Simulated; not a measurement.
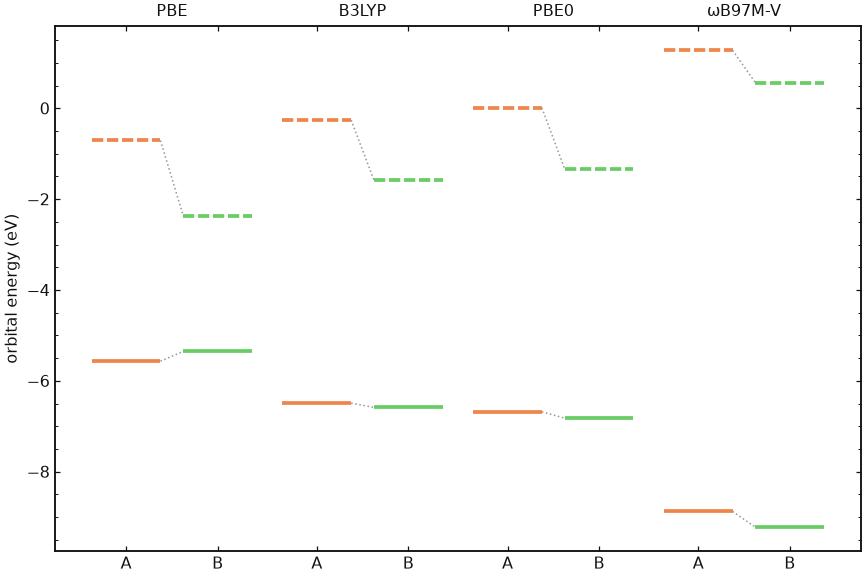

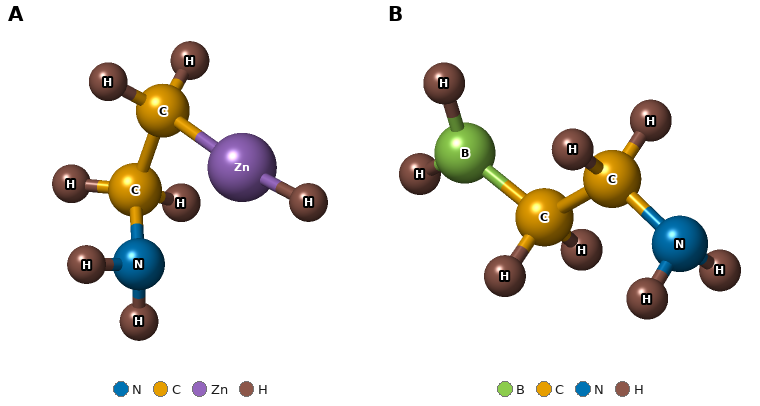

One change: A, C₂H₇NZn (SMILES NC[CH2][ZnH]), becomes B, C₂H₈BN (SMILES BCCN). ZnH on C is replaced by BH₂. HOMO (solid) and LUMO (dashed) computed in def2-TZVPP at PBE0-D4/def2-TZVP geometries, both minima by their frequencies, gas phase. Empty levels above zero depend strongly on the basis.

**What does the change do to HOMO and LUMO?**

PBE: the HOMO rises by 0.22 eV, the LUMO falls by 1.66 eV, and the separation goes from 4.86 to 2.98 eV. B3LYP: the HOMO falls by 0.09 eV, the LUMO falls by 1.33 eV, and the separation goes from 6.23 to 5.00 eV. PBE0: the HOMO falls by 0.14 eV, the LUMO falls by 1.35 eV, and the separation goes from 6.69 to 5.49 eV. ωB97M-V: the HOMO falls by 0.35 eV, the LUMO falls by 0.71 eV, and the separation goes from 10.15 to 9.78 eV.

**Do the functionals agree on the effect?**

Not on every direction; the HOMO shift lies between −0.35 and 0.22 eV and the LUMO shift between −1.66 and −0.71 eV, while the separations themselves differ by up to 6.8 eV between functionals.

Known limits of this run: one conformer of each flexible molecule.
